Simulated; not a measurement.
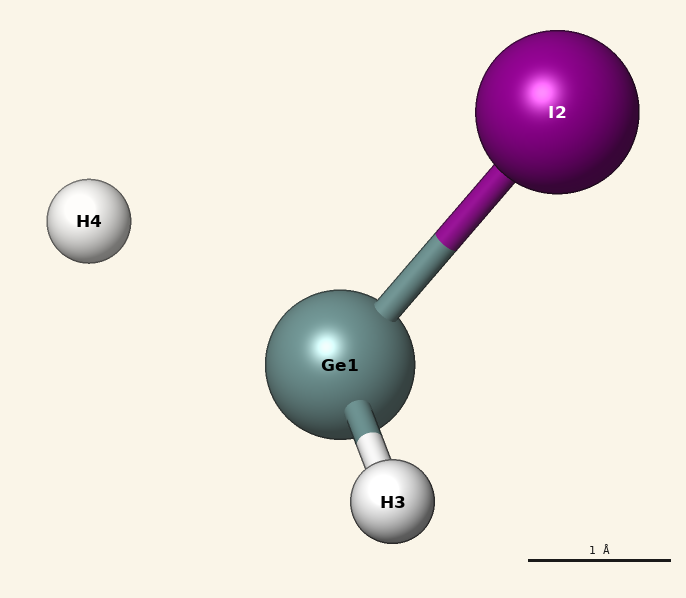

Figure made from data computed with an electronic-structure code.

Numbered structure. The species is neutral and a spin doublet. Geometry: moved along internal coordinates away from the minimum.

Estimate the angles I2–Ge1–H3.

| angle | degrees |
| --- | --- |
| I2–Ge1–H3 | 92.4 |

The PBE-D4/def2-TZVPP run behind this (4 atoms in its input) took 1.1 s of wall time on 4 threads (processor not recorded). The program was a development build.
